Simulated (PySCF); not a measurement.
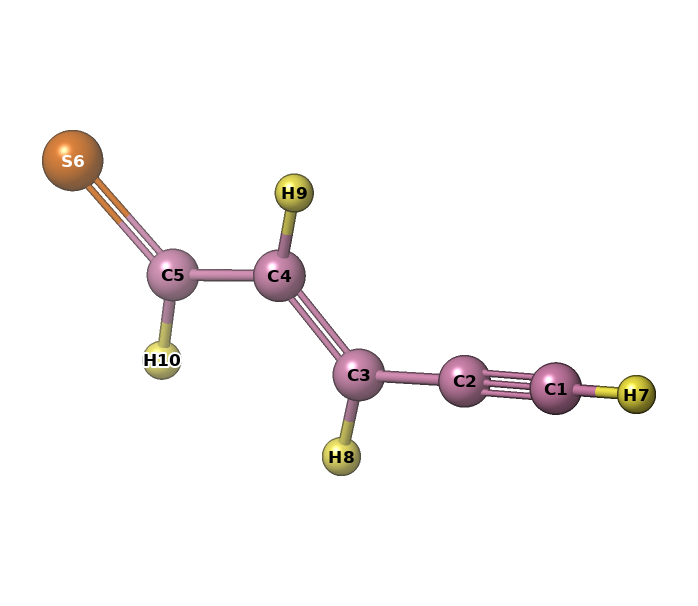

Distant atoms are faded towards the background colour. The computed structure is the end point of a PBE0-D3(BJ)/def2-SVP optimisation. No frequency run is at hand to confirm it as a minimum.

**Which atoms or bonds are stereogenic?**

Double bonds: C3=C4.

**What are the Cahn–Ingold–Prelog descriptors?**

C3=C4: E.

**Give a SMILES with the stereochemistry.**

C#C/C=C/C=S

Timing: the PBE0-D3(BJ)/def2-SVP geometry optimisation behind this (10 atoms in its input) needed 23 s on one thread (processor not recorded).
